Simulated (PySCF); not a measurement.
# C₆MnN₆ (-3): ligand-field states, spin distribution

Wanted: ligand-field states, spin distribution for C₆MnN₆ (-3).

Computed with PySCF 2.14.0 and routines of our own; the level stands in each step. Atoms count from 0.

## (1) The system as given

13 atoms, charge -3, states of the metal's open shell are computed; geometry from: model start, shaken.

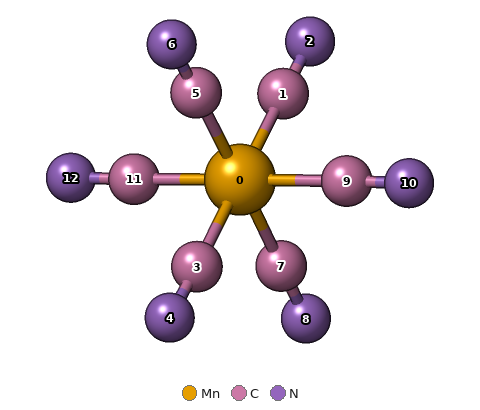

The starting geometry (manganese amber, carbon pink, nitrogen purple); sticks join atoms by distance alone.

## (2) Optimising the geometry at PBE0-D3(BJ)/def2-SVP

What the job is given:

```
{"job": {"xc": "PBE0", "basis": "def2-SVP", "d3": "d3bj", "grid": 1, "maxiter": 45, "solvent": "water", "kind": "geom"}, "charge": -3, "metal": "Mn", "open_shell": "d4"}
Mn     0.000020     0.004480    -0.004110
C     -0.013360    -0.006820     1.965130
N      0.000900     0.020100     3.137620
C     -0.009310     0.007350    -1.974650
N      0.001580    -0.013960    -3.145440
C      1.990430    -0.020160    -0.006860
N      3.116480    -0.019340    -0.027630
C     -1.983530    -0.019010     0.004070
N     -3.142650    -0.002800    -0.037750
C     -0.008080     1.979270     0.001700
N     -0.022950     3.137830    -0.014680
C     -0.012130    -1.964090    -0.012110
N     -0.000490    -3.131730    -0.008750
```

Command:

```
$ OMP_NUM_THREADS=1 python lf_run.py task.json out
```

The driver reads the jobs from task.json and runs them one after another.

Standard output:

```text
step   0  E = -1707.11315396  max force = 0.111151
step   1  E = -1707.11857696  max force = 0.008697
step   2  E = -1707.11864082  max force = 0.004651
step   3  E = -1707.11883905  max force = 0.001413
step   4  E = -1707.11886679  max force = 0.000609
step   5  E = -1707.11888003  max force = 0.000281
optimisation converged
```

It took 9.7 min on 1 thread of Arm Neoverse V2, shared host; peak memory 1.4 GiB.

Relaxation path:

```csv
step,energy from step 0 (eV),largest force component (eV/Å)
0,0.0000,5.7156
1,-0.1476,0.4472
2,-0.1493,0.2392
3,-0.1547,0.0727
4,-0.1555,0.0313
5,-0.1558,0.0144
```

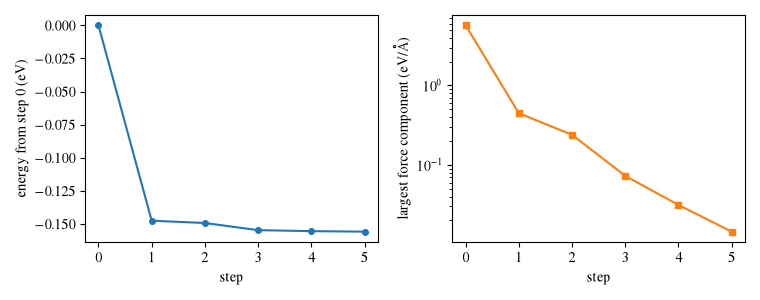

Energy and largest force along the relaxation.

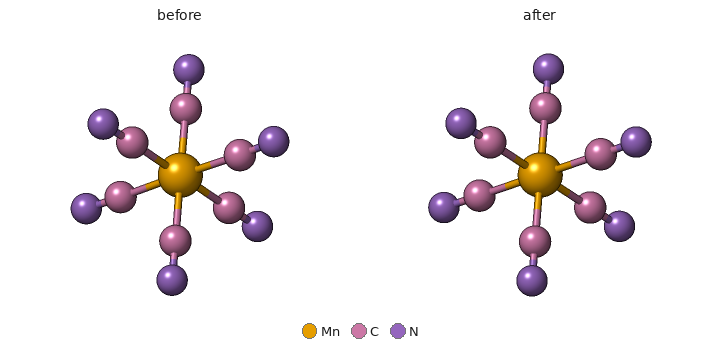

The geometry before (left) and after (right).

Distances of close pairs at the start and the end, largest changes first:

```csv
bond,before (Å),after (Å),change (Å)
C5–N6,1.126,1.168,+0.042
Mn0–C1,1.969,2.002,+0.033
Mn0–C3,1.971,2.002,+0.032
Mn0–C11,1.969,1.991,+0.022
Mn0–C7,1.984,2.001,+0.017
Mn0–C9,1.975,1.991,+0.016
C9–N10,1.159,1.169,+0.010
Mn0–C5,1.991,2.000,+0.010
```

Final coordinates:

```
Mn   -0.00568   -0.00336   -0.00736
C    -0.03520    0.00146    1.99458
N    -0.05471    0.00721    3.16253
C     0.02139   -0.00468   -2.00937
N     0.04127   -0.00737   -3.17731
C     1.99425   -0.00178   -0.04016
N     3.16214   -0.00086   -0.06493
C    -2.00637   -0.00268    0.01739
N    -3.17446   -0.00236    0.03030
C    -0.00469    1.98718   -0.00405
N    -0.00537    3.15620   -0.00457
C    -0.00749   -1.99439   -0.01009
N    -0.00817   -3.16345   -0.01042
```

```csv
at the end point,value
point group (found at 0.08 Å tolerance),D2h
"rotational constants (GHz, main isotopes)","0.682, 0.670, 0.662"
⟨S²⟩,2.033
```

## (3) Ligand-field states: state-averaged CASSCF in water

What the job is given:

```
{"job": {"kind": "lf", "basis": {"metal": "x2c-TZVPall", "ligand": "x2c-SVPall"}, "nevpt": true, "solvent": "water"}, "charge": -3, "metal": "Mn", "open_shell": "d4"}
Mn     0.000000     0.000000     0.000000
C      2.001144    -0.028534     0.000000
N      3.169111    -0.047801     0.000000
C     -2.001144     0.028534    -0.000000
N     -3.169111     0.047801    -0.000000
C     -0.028534     2.001144    -0.000000
N     -0.047801     3.169111    -0.000000
C      0.028534    -2.001144     0.000000
N      0.047801    -3.169111     0.000000
C     -0.000000     0.000000     1.990784
N     -0.000000     0.000000     3.159827
C      0.000000    -0.000000    -1.990784
N      0.000000    -0.000000    -3.159827
```

Method: state-averaged CASSCF of the metal d shell, SC-NEVPT2 on the averaged canonical orbitals, state-interaction spin-orbit coupling.

Standard output:

```text
basis functions 216, electrons 106, active (4e, 5o)
stage 1: DIIS on the effective Fock matrix, level shift 0.30
cycle   1  E = -1702.8040485378  dE = -1.703e+03  max|g| = 3.125e+00
cycle   2  E = -1708.9695889380  dE = -6.166e+00  max|g| = 1.444e+00
cycle   3  E = -1710.8658316102  dE = -1.896e+00  max|g| = 8.636e-01
cycle   4  E = -1711.1090862220  dE = -2.433e-01  max|g| = 1.430e-01
cycle   5  E = -1711.1406495961  dE = -3.156e-02  max|g| = 7.247e-02
cycle   6  E = -1711.1474281218  dE = -6.779e-03  max|g| = 3.097e-02
cycle   7  E = -1711.1489829104  dE = -1.555e-03  max|g| = 2.702e-02
cycle   8  E = -1711.1498351787  dE = -8.523e-04  max|g| = 2.737e-02
cycle   9  E = -1711.1502495213  dE = -4.143e-04  max|g| = 1.807e-02
cycle  10  E = -1711.1505080668  dE = -2.585e-04  max|g| = 8.713e-03
cycle  11  E = -1711.1505640554  dE = -5.599e-05  max|g| = 3.458e-03
cycle  12  E = -1711.1505686081  dE = -4.553e-06  max|g| = 2.984e-03
cycle  13  E = -1711.1505678078  dE =  8.003e-07  max|g| = 3.478e-03
cycle  14  E = -1711.1505689675  dE = -1.160e-06  max|g| = 3.257e-03
cycle  15  E = -1711.1505679503  dE =  1.017e-06  max|g| = 3.260e-03
cycle  16  E = -1711.1505635058  dE =  4.445e-06  max|g| = 3.414e-03
cycle  17  E = -1711.1505456513  dE =  1.785e-05  max|g| = 6.559e-03
cycle  18  E = -1711.1504566697  dE =  8.898e-05  max|g| = 1.261e-02
cycle  19  E = -1711.1501227868  dE =  3.339e-04  max|g| = 2.380e-02
cycle  20  E = -1711.1488209545  dE =  1.302e-03  max|g| = 4.627e-02
cycle  21  E = -1711.1436693970  dE =  5.152e-03  max|g| = 9.170e-02
cycle  22  E = -1711.1235463183  dE =  2.012e-02  max|g| = 1.838e-01
stage 2: quasi-Newton rotations from the point of smallest gradient
cycle  24  E = -1711.1505785297  dE = -9.922e-06  max|g| = 2.409e-03
cycle  25  E = -1711.1505838680  dE = -5.338e-06  max|g| = 5.833e-04
cycle  26  E = -1711.1505841617  dE = -2.937e-07  max|g| = 9.888e-05
cycle  27  E = -1711.1505841840  dE = -2.229e-08  max|g| = 7.515e-05
cycle  28  E = -1711.1505841913  dE = -7.263e-09  max|g| = 8.973e-06
converged average energy = -1711.1505841913

 mult deg   label        CASSCF/cm-1   NEVPT2/cm-1
   3   1   3B2g                0.0           0.0
   3   1   3B1g               73.3          90.9
   3   1   3B3g              106.5         134.8
   1   1   1B2g            11388.7       10515.2
   1   1   1Ag             11491.1       10619.4
   1   1   1B3g            11589.7       10704.2
   5   1   5Ag              1772.9       11997.0
   1   1   1Ag             13019.4       12389.7
   1   1   1B1g            13017.1       12396.7
   5   1   5B1g             2297.2       12571.4
   1   1   1Ag             22981.7       22854.4
   3   1   3Ag             21121.6       30115.9
   3   1   3B1g            21473.9       30517.2
   3   1   3B3g            23557.8       31790.1
   3   1   3B2g            23557.6       31803.5
   3   1   3B1g            23840.2       32128.9
   3   1   3Ag             24547.9       32598.2
   3   1   3B3g            24773.3       32872.6
   3   1   3B2g            24834.6       32937.6
   3   1   3Ag             26495.6       33895.9
   3   1   3B1g            27335.0       35305.3
   3   1   3Ag             29788.9       36500.7
   3   1   3B1g            29905.5       36619.2
   1   1   1Ag             32269.4       40016.5
   1   1   1B3g            32483.2       40272.9
   1   1   1B2g            32541.1       40314.5
   1   1   1B1g            32506.3       40856.9
   1   1   1B3g            35091.3       42385.9
   1   1   1B2g            35158.8       42476.5
   1   1   1B1g            35215.9       42552.5
   1   1   1Ag             37704.3       43898.8
   1   1   1B1g            37714.3       43921.6
   5   1   5B3g            29332.5       46827.0
   5   1   5Ag             29384.2       46853.7
   5   1   5B2g            29407.1       46871.3
   3   1   3B1g            40259.6       48472.0
   3   1   3B3g            42375.3       48504.2
   3   1   3B2g            42138.3       48515.0
   3   1   3B2g            40325.7       48547.6
   3   1   3Ag             42377.2       48633.1
   3   1   3B3g            40501.9       48829.7
   1   1   1Ag             50921.0       51920.4
   1   1   1B1g            52762.5       57269.6
   1   1   1B3g            52757.8       57354.9
   1   1   1B2g            52794.3       57435.6
   1   1   1B3g            54329.0       59023.5
   1   1   1B2g            54161.2       59036.6
   1   1   1Ag             54439.1       59287.6
   3   1   3B1g            47929.5       63397.7
   3   1   3B3g            48378.7       63874.8
   3   1   3B2g            48402.4       63889.0
   3   1   3Ag             50238.4       64224.2
   3   1   3B2g            50296.8       64240.0
   3   1   3B3g            50224.6       64286.1
   3   1   3B1g            54744.5       68483.3
   3   1   3Ag             54756.9       68484.9
   3   1   3B2g            55062.2       69001.0
   3   1   3Ag             55103.9       69036.3
   3   1   3B3g            55119.0       69037.6
   3   1   3B1g            59965.8       71303.8

spin-orbit levels / cm-1
      0.00  x1  3B2g 0.45 3B1g 0.30 3B3g 0.25
    134.04  x1  3B2g 0.65 3B1g 0.35
    145.66  x1  3B2g 0.71 3B3g 0.29
    200.40  x1  3B1g 0.57 3B3g 0.43
    417.05  x1  3B2g 0.53 3B1g 0.36 3B3g 0.10
    429.23  x1  3B1g 0.65 3B2g 0.35
    462.23  x1  3B3g 0.71 3B2g 0.29
    497.80  x1  3B3g 0.57 3B1g 0.43
    500.00  x1  3B3g 0.64 3B1g 0.34
  10761.00  x1  1B2g 1.00
  10865.15  x1  1Ag 1.00
  10949.93  x1  1B3g 1.00
  12248.79  x1  5Ag 1.00
  12248.84  x1  5Ag 1.00
  12253.15  x1  5Ag 1.00
  12253.31  x1  5Ag 1.00
  12254.66  x1  5Ag 1.00
  12633.62  x1  1Ag 1.00
  12640.54  x1  1B1g 1.00
  12823.06  x1  5B1g 1.00
  12824.32  x1  5B1g 1.00
  12824.43  x1  5B1g 1.00
  12828.46  x1  5B1g 1.00
  12828.51  x1  5B1g 1.00
  23105.02  x1  1Ag 1.00
  30357.00  x1  3Ag 1.00
  30363.21  x1  3Ag 1.00
  30363.44  x1  3Ag 1.00
  30759.98  x1  3B1g 1.00
  30760.38  x1  3B1g 1.00
```

It took 40 s on 1 thread of Arm Neoverse V2, shared host; peak memory 0.82 GiB.

Warnings kept with the result: strongly covalent, metal-shell active space is small for this complex; spin Hamiltonian not valid, low-lying orbital states.

Key values:

```csv
quantity,value
spin-orbit constant ζ,318 cm⁻¹
```

Powder susceptibility:

```csv
T (K),χT (cm³ K/mol),μ(eff)
2,0.041,0.57
5,0.101,0.90
10,0.203,1.27
20,0.405,1.80
30,0.606,2.20
50,0.972,2.79
75,1.289,3.21
100,1.468,3.43
150,1.614,3.59
200,1.645,3.63
250,1.636,3.62
300,1.614,3.59
```

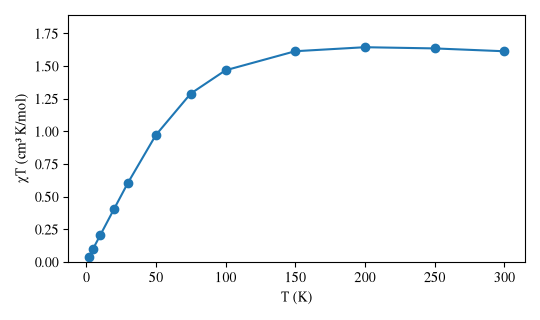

χT against temperature.

Orbitals, density, ELF and potential are computed afterwards from the orbital file.

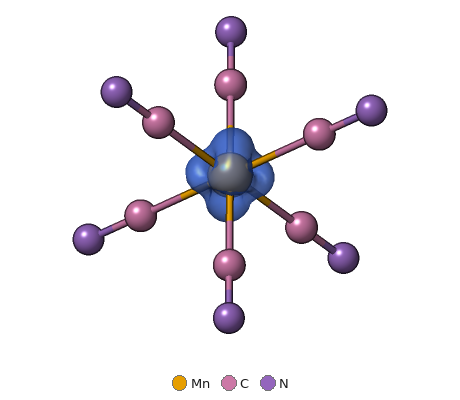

Spin density at ±0.3 e/Å³ (alpha excess blue, beta excess red).

In these pictures sticks join atoms by distance alone, so bonds to metals can be missing or extra.

## (4) Spin distribution: unrestricted DFT, spin states

The job, as its differences from that of step 3:

```diff
@@ -1,2 +1,2 @@
-{"job": {"kind": "lf", "basis": {"metal": "x2c-TZVPall", "ligand": "x2c-SVPall"}, "nevpt": true, "solvent": "water"}, "charge": -3, "metal": "Mn", "open_shell": "d4"}
+{"job": {"kind": "spin", "xc": "BP86"}, "charge": -3, "metal": "Mn", "open_shell": "d4"}
 Mn     0.000000     0.000000     0.000000
```

Method: unrestricted DFT energies of the spin multiplicities at one geometry, beside CASSCF and NEVPT2 of the metal shell.

Standard output:

```text
multiplicity 5
final grid: 146456 points
cycle   1  E = -1715.9085457517  dE =  5.423e-02  |g| = 7.780e-01  |ddm| = 1.731e+00
cycle   2  E = -1709.1318253974  dE =  6.777e+00  |g| = 3.641e+00  |ddm| = 2.874e+00
cycle   3  E = -1715.9912752141  dE = -6.859e+00  |g| = 5.872e-01  |ddm| = 2.742e+00
cycle   4  E = -1716.0404517069  dE = -4.918e-02  |g| = 4.012e-01  |ddm| = 1.391e+00
cycle   5  E = -1716.0546098290  dE = -1.416e-02  |g| = 3.684e-01  |ddm| = 1.389e+00
cycle   6  E = -1716.0985178603  dE = -4.391e-02  |g| = 1.696e-01  |ddm| = 2.530e-01
cycle   7  E = -1716.1020314334  dE = -3.514e-03  |g| = 1.236e-01  |ddm| = 1.344e+00
cycle   8  E = -1716.1091569360  dE = -7.126e-03  |g| = 7.386e-02  |ddm| = 1.336e+00
cycle   9  E = -1716.1101436855  dE = -9.867e-04  |g| = 5.329e-02  |ddm| = 2.344e-02
cycle  10  E = -1716.1105002682  dE = -3.566e-04  |g| = 4.454e-02  |ddm| = 1.653e-02
cycle  11  E = -1716.1023873362  dE =  8.113e-03  |g| = 1.181e-01  |ddm| = 1.337e+00
cycle  12  E = -1716.1032790910  dE = -8.918e-04  |g| = 1.101e-01  |ddm| = 1.266e-02
cycle  13  E = -1716.1092742730  dE = -5.995e-03  |g| = 6.695e-02  |ddm| = 1.333e+00
cycle  14  E = -1716.1092375421  dE =  3.673e-05  |g| = 6.777e-02  |ddm| = 3.058e-02
cycle  15  E = -1716.1096214104  dE = -3.839e-04  |g| = 6.212e-02  |ddm| = 1.165e-01
cycle  16  E = -1716.1018951227  dE =  7.726e-03  |g| = 1.227e-01  |ddm| = 1.336e+00
cycle  17  E = -1716.1006352454  dE =  1.260e-03  |g| = 1.330e-01  |ddm| = 2.316e-02
cycle  18  E = -1716.1099627621  dE = -9.328e-03  |g| = 5.535e-02  |ddm| = 1.334e+00
cycle  19  E = -1716.1071179635  dE =  2.845e-03  |g| = 9.459e-02  |ddm| = 1.045e-01
cycle  20  E = -1716.1045620001  dE =  2.556e-03  |g| = 1.197e-01  |ddm| = 3.648e-02
cycle  21  E = -1716.1007083356  dE =  3.854e-03  |g| = 1.329e-01  |ddm| = 1.346e+00
cycle  22  E = -1716.1030563027  dE = -2.348e-03  |g| = 1.127e-01  |ddm| = 8.670e-02
cycle  23  E = -1716.1002036394  dE =  2.853e-03  |g| = 1.377e-01  |ddm| = 3.902e-01
cycle  24  E = -1716.1093776097  dE = -9.174e-03  |g| = 6.432e-02  |ddm| = 1.247e+00
cycle  25  E = -1716.1033484886  dE =  6.029e-03  |g| = 1.100e-01  |ddm| = 1.285e+00
cycle  26  E = -1716.1064596527  dE = -3.111e-03  |g| = 8.843e-02  |ddm| = 1.021e+00
cycle  27  E = -1716.1102344640  dE = -3.775e-03  |g| = 5.001e-02  |ddm| = 1.020e+00
cycle  28  E = -1716.1087029482  dE =  1.532e-03  |g| = 6.605e-02  |ddm| = 5.634e-01
cycle  29  E = -1716.1099521573  dE = -1.249e-03  |g| = 5.452e-02  |ddm| = 4.534e-01
cycle  30  E = -1716.1099702380  dE = -1.808e-05  |g| = 5.347e-02  |ddm| = 1.117e-01
cycle  31  E = -1716.1050534171  dE =  4.917e-03  |g| = 9.835e-02  |ddm| = 1.303e+00
cycle  32  E = -1716.1035829647  dE =  1.470e-03  |g| = 1.074e-01  |ddm| = 5.730e-01
cycle  33  E = -1716.1036830508  dE = -1.001e-04  |g| = 1.064e-01  |ddm| = 5.291e-02
cycle  34  E = -1716.1036081716  dE =  7.488e-05  |g| = 1.073e-01  |ddm| = 3.133e-02
cycle  35  E = -1716.1095145094  dE = -5.906e-03  |g| = 5.757e-02  |ddm| = 1.297e+00
cycle  36  E = -1716.1102292739  dE = -7.148e-04  |g| = 4.976e-02  |ddm| = 5.178e-01
cycle  37  E = -1716.1098411395  dE =  3.881e-04  |g| = 5.389e-02  |ddm| = 2.124e-01
cycle  38  E = -1716.1101254231  dE = -2.843e-04  |g| = 5.027e-02  |ddm| = 9.567e-02
cycle  39  E = -1716.1099528671  dE =  1.726e-04  |g| = 5.195e-02  |ddm| = 8.523e-02
cycle  40  E = -1716.1099261270  dE =  2.674e-05  |g| = 5.273e-02  |ddm| = 8.988e-03
SCF not converged, last energy = -1716.1099261270
restart with level shift 0.25
final grid: 146456 points
cycle   1  E = -1716.0751933649  dE = -1.124e-01  |g| = 2.765e-01  |ddm| = 9.550e-01
cycle   2  E = -1716.0081779019  dE =  6.702e-02  |g| = 6.098e-01  |ddm| = 6.212e-01
cycle   3  E = -1716.0984025634  dE = -9.022e-02  |g| = 1.823e-01  |ddm| = 2.531e-01
cycle   4  E = -1716.1108469759  dE = -1.244e-02  |g| = 2.097e-02  |ddm| = 1.171e-01
cycle   5  E = -1716.1111948127  dE = -3.478e-04  |g| = 1.740e-02  |ddm| = 3.686e-02
cycle   6  E = -1716.1113815342  dE = -1.867e-04  |g| = 4.311e-03  |ddm| = 1.847e-02
cycle   7  E = -1716.1114196202  dE = -3.809e-05  |g| = 2.634e-03  |ddm| = 8.335e-03
cycle   8  E = -1716.1114335799  dE = -1.396e-05  |g| = 2.117e-03  |ddm| = 5.261e-03
cycle   9  E = -1716.1114400689  dE = -6.489e-06  |g| = 1.320e-03  |ddm| = 3.714e-03
cycle  10  E = -1716.1114425696  dE = -2.501e-06  |g| = 9.619e-04  |ddm| = 2.304e-03
cycle  11  E = -1716.1114435245  dE = -9.548e-07  |g| = 5.270e-04  |ddm| = 1.281e-03
level shift removed, Fock matrix diagonalised once more
converged SCF energy = -1716.1114435245
multiplicity 3
final grid: 146456 points
cycle   1  E = -1716.1202591804  dE = -1.018e-01  |g| = 4.937e-01  |ddm| = 1.251e+00
cycle   2  E = -1711.8795422384  dE =  4.241e+00  |g| = 3.223e+00  |ddm| = 1.898e+00
cycle   3  E = -1716.1916936462  dE = -4.312e+00  |g| = 1.399e-01  |ddm| = 1.721e+00
cycle   4  E = -1716.1739142418  dE =  1.778e-02  |g| = 2.353e-01  |ddm| = 2.787e-01
cycle   5  E = -1716.1972703569  dE = -2.336e-02  |g| = 6.922e-02  |ddm| = 1.886e-01
cycle   6  E = -1716.1991415112  dE = -1.871e-03  |g| = 1.225e-02  |ddm| = 6.760e-02
cycle   7  E = -1716.1991777889  dE = -3.628e-05  |g| = 8.474e-03  |ddm| = 1.308e-02
cycle   8  E = -1716.1992095162  dE = -3.173e-05  |g| = 1.408e-03  |ddm| = 6.360e-03
cycle   9  E = -1716.1992103179  dE = -8.017e-07  |g| = 5.180e-04  |ddm| = 1.814e-03
converged SCF energy = -1716.1992103179
```

Run time: 2.7 min. Hardware: 1 thread of Arm Neoverse V2, shared host; peak memory 1.3 GiB.

## (5) Spin distribution: unrestricted DFT, spin states

The job, as its differences from that of step 4:

```diff
@@ -1,2 +1,2 @@
-{"job": {"kind": "spin", "xc": "BP86"}, "charge": -3, "metal": "Mn", "open_shell": "d4"}
+{"job": {"kind": "spin", "xc": "TPSSh"}, "charge": -3, "metal": "Mn", "open_shell": "d4"}
 Mn     0.000000     0.000000     0.000000
```

Level: unrestricted DFT energies of the spin multiplicities at one geometry, beside CASSCF and NEVPT2 of the metal shell.

Standard output:

```text
multiplicity 5
final grid: 146456 points
cycle   1  E = -1715.8922837386  dE = -4.442e-02  |g| = 4.082e-01  |ddm| = 9.107e-01
cycle   2  E = -1713.9351018407  dE =  1.957e+00  |g| = 2.328e+00  |ddm| = 2.361e+01
cycle   3  E = -1715.9469243721  dE = -2.012e+00  |g| = 6.992e-02  |ddm| = 2.359e+01
cycle   4  E = -1715.9420130087  dE =  4.911e-03  |g| = 1.267e-01  |ddm| = 1.422e-01
cycle   5  E = -1715.9490960059  dE = -7.083e-03  |g| = 1.608e-02  |ddm| = 9.064e-02
cycle   6  E = -1715.9491936316  dE = -9.763e-05  |g| = 8.575e-03  |ddm| = 1.914e-02
cycle   7  E = -1715.9492230789  dE = -2.945e-05  |g| = 4.196e-03  |ddm| = 8.421e-03
cycle   8  E = -1715.9492359017  dE = -1.282e-05  |g| = 1.172e-03  |ddm| = 5.379e-03
cycle   9  E = -1715.9492398932  dE = -3.991e-06  |g| = 4.550e-04  |ddm| = 4.404e-03
cycle  10  E = -1715.9492402728  dE = -3.796e-07  |g| = 2.389e-04  |ddm| = 1.433e-03
converged SCF energy = -1715.9492402728
multiplicity 3
final grid: 146456 points
cycle   1  E = -1716.0038760253  dE = -1.041e-01  |g| = 2.179e-01  |ddm| = 9.132e-01
cycle   2  E = -1715.5977571519  dE =  4.061e-01  |g| = 1.166e+00  |ddm| = 7.202e-01
cycle   3  E = -1716.0215045624  dE = -4.237e-01  |g| = 6.767e-02  |ddm| = 5.180e-01
cycle   4  E = -1716.0224473003  dE = -9.427e-04  |g| = 5.982e-02  |ddm| = 1.017e-01
cycle   5  E = -1716.0238917430  dE = -1.444e-03  |g| = 1.080e-02  |ddm| = 4.509e-02
cycle   6  E = -1716.0239568138  dE = -6.507e-05  |g| = 4.619e-03  |ddm| = 1.281e-02
cycle   7  E = -1716.0239687737  dE = -1.196e-05  |g| = 3.089e-03  |ddm| = 5.775e-03
cycle   8  E = -1716.0239795012  dE = -1.073e-05  |g| = 8.453e-04  |ddm| = 5.850e-03
cycle   9  E = -1716.0239808684  dE = -1.367e-06  |g| = 5.523e-04  |ddm| = 2.630e-03
cycle  10  E = -1716.0239811127  dE = -2.443e-07  |g| = 1.846e-04  |ddm| = 9.406e-04
converged SCF energy = -1716.0239811127
```

Wall time 2.4 min (1 thread of Arm Neoverse V2, shared host); peak memory 1.1 GiB.

(Continued in part 2 of 2.)
